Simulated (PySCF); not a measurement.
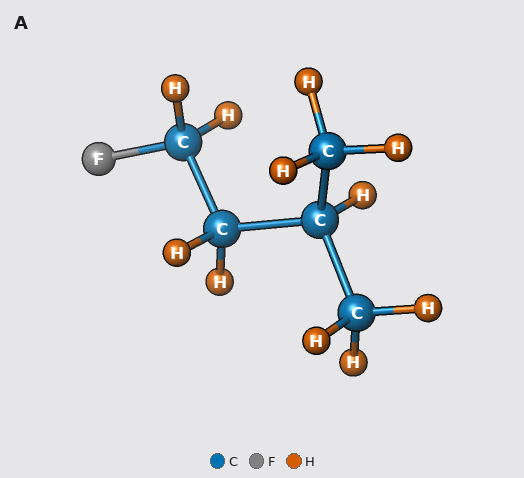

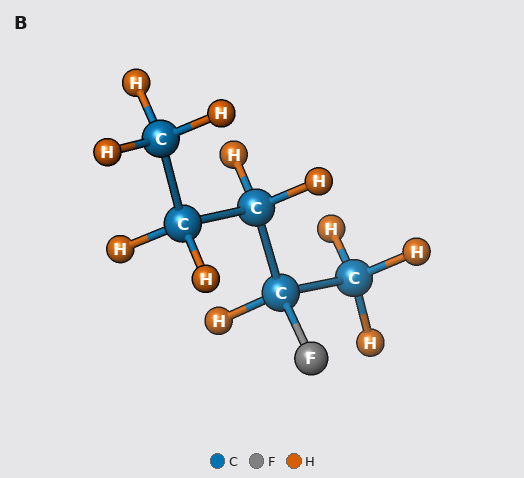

2 stationary structures of one formula. Geometries: PBE0-D3(BJ)/def2-SVP. Electronic energies: PBE0-D3(BJ)/def2-SVP (PySCF 2.14.0), without zero-point energy. No frequency run is at hand to confirm each as a minimum. Each is one conformer, not always the lowest.

> Which structure is the most stable?

B is lowest; A lies 4.8 kcal/mol above it. A is `CC(C)CCF`, B is `CCC[C@@H](C)F`.

Run times: of two timed runs behind this (PBE0-D3(BJ)/def2-SVP geometry optimisation; inputs of 17 atoms), the shorter took 22 s of wall time and the longer 27 s, on one thread (processor not recorded).
